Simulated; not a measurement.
# La on Pt(111): the work function

The potential energy of an electron, averaged over planes parallel to the surface, for a clean slab of Pt(111) and one with La on its upper face (PBE). Zero is each slab's Fermi level.

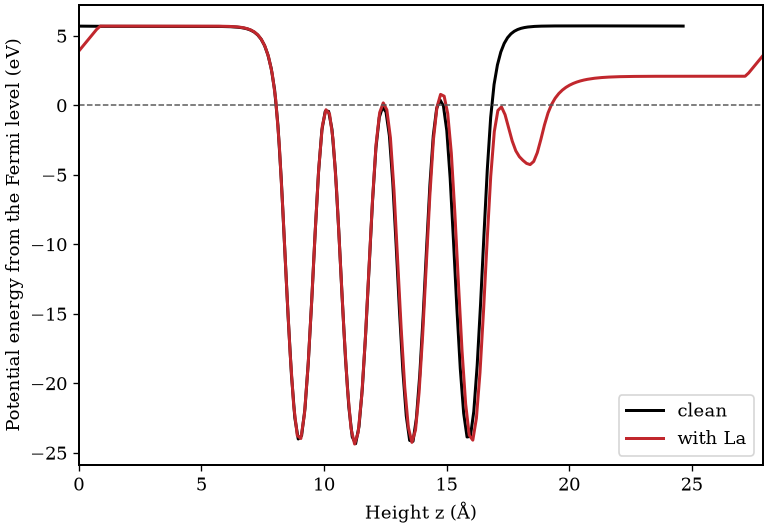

There is one La atom to 26.6 Å² of surface. La lowers the work function of the covered face from 5.70 to 2.08 eV; the bare lower face of the same slab stays at 5.69 eV. A drop means that the layer carries a dipole with its positive end outwards, of 0.53 e Å for each adsorbate. The slopes at the cell's edges are the counter-step of the dipole correction.

Unless a measurement is named, the values are calculated.

What the underlying runs cost (PBE, cutoff 420 eV), all on 4 threads of Arm Neoverse V1, shared host:

| run | formula | atoms | k-mesh | wall time |
| --- | --- | --- | --- | --- |
| relaxation of atoms | Pt | 4 | 12×12×1 | 18 s |
| relaxation of atoms and DOS | LaPt16 | 17 | 6×6×1 | 5.4 min |
